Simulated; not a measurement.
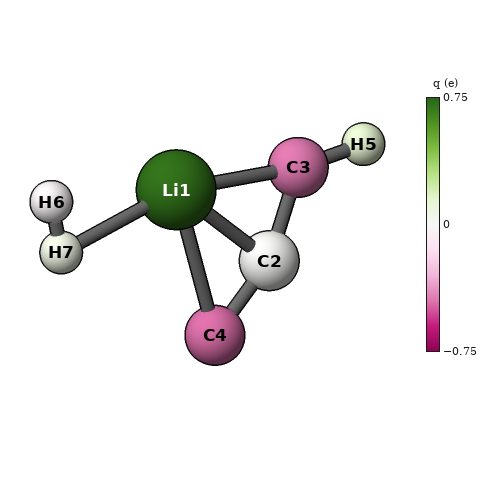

Atoms are coloured by their Mulliken charges. The computed structure is the end point of a PBE0-D4/def2-TZVP optimisation. No frequency run is at hand to confirm it as a minimum. Level of theory: RKS PBE0-D4/def2-TZVP.

**Which atom carries the highest charge (most positive or least negative)?**

Li1 (0.70 e).

**And the lowest?**

C4 (−0.46 e).

Give the Mulliken charges atom by atom.

| atom | value (e) |
| --- | --- |
| Li1 | 0.70 |
| C2 | 0.01 |
| C3 | −0.44 |
| C4 | −0.46 |
| H5 | 0.14 |
| H6 | −0.02 |
| H7 | 0.07 |

Mulliken values depend strongly on the basis set and can even reverse the polarity of a bond.

Cost: the PBE0-D4/def2-TZVP run behind this (7 atoms in its input) took 18 s (wall time) on 2 threads of Arm Neoverse V2. The host was shared, and the program was a development build.
